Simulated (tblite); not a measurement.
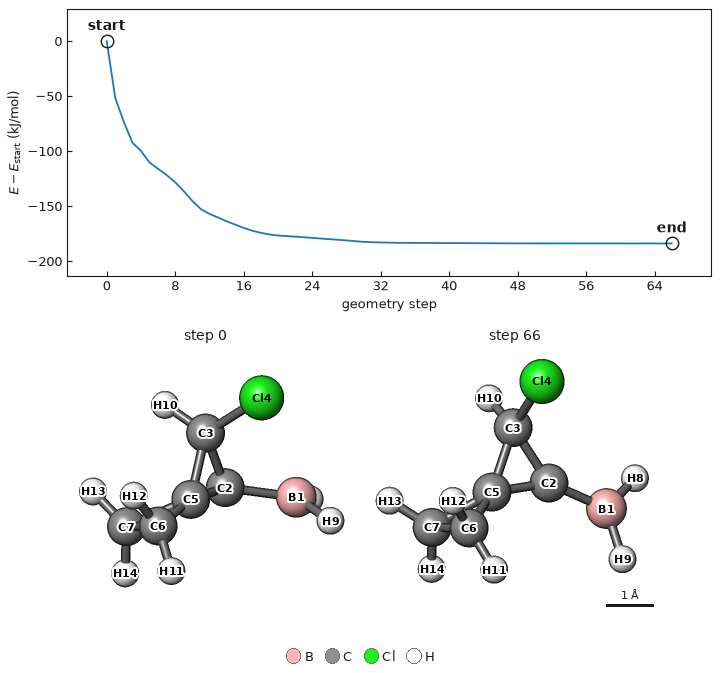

First and last geometry of a relaxation of C5H7BCl (multiplicity 2), with the history of the run. A ball-and-stick model, seen at a tilt.

Computed with tblite, GFN2-xTB geometry optimisation, gas phase. 

Read the history and describe the run.

Answer. It converged. The atom that moves furthest after the best rigid fit is H9 (1.03 Å). By element the largest moves are H 1.03 Å, Cl 0.73 Å, C 0.45 Å, B 0.25 Å. Among the contacts that change: C5–C6 1.379 → 1.501 Å, B1–C2 1.576 → 1.485 Å, C2–C5 1.373 → 1.428 Å, C6–H11 1.122 → 1.080 Å. Bond angles that change, for instance: B1–C2–C3 119.4° → 148.1°, C2–C5–C6 166.1° → 138.0°, C2–C5–C7 113.8° → 141.4°. The energy falls by 183.8 kJ/mol in 66 geometry steps. Cost: 0.31 s on 1 thread of Arm Neoverse V2, on a shared host.
